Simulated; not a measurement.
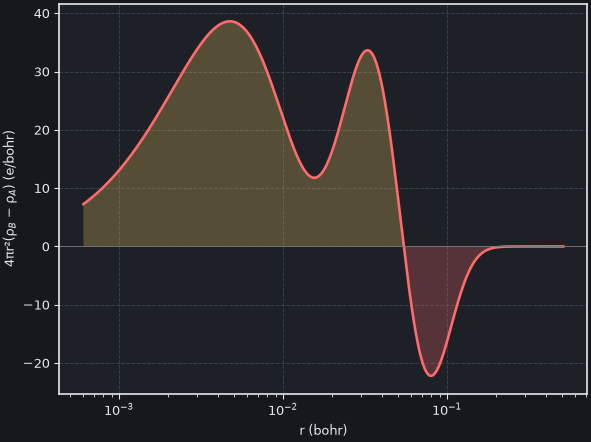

Two nuclei with the same 10 electrons, [Ne], were computed: Am⁸⁵⁺; Bi⁷³⁺. Method: Dirac Kohn-Sham, BLYP, spin-unpolarised, spherical densities, finite nucleus; computed with the in-house radial solver.

The plot shows the radial density of run B less that of run A; on the logarithmic r axis, areas aren't charges.

> Assign A and B and describe the change of the density.

A is Bi⁷³⁺; B is Am⁸⁵⁺. B holds 1.2 electrons more than A where the difference is positive (most at r = 0.0047 bohr) and 1.2 electrons fewer where it is negative (most at r = 0.080 bohr), with no net change. The larger nuclear charge draws every shell in.

Run times: two timed runs behind this took 0.03 s of wall time each, on one thread (processor not recorded).
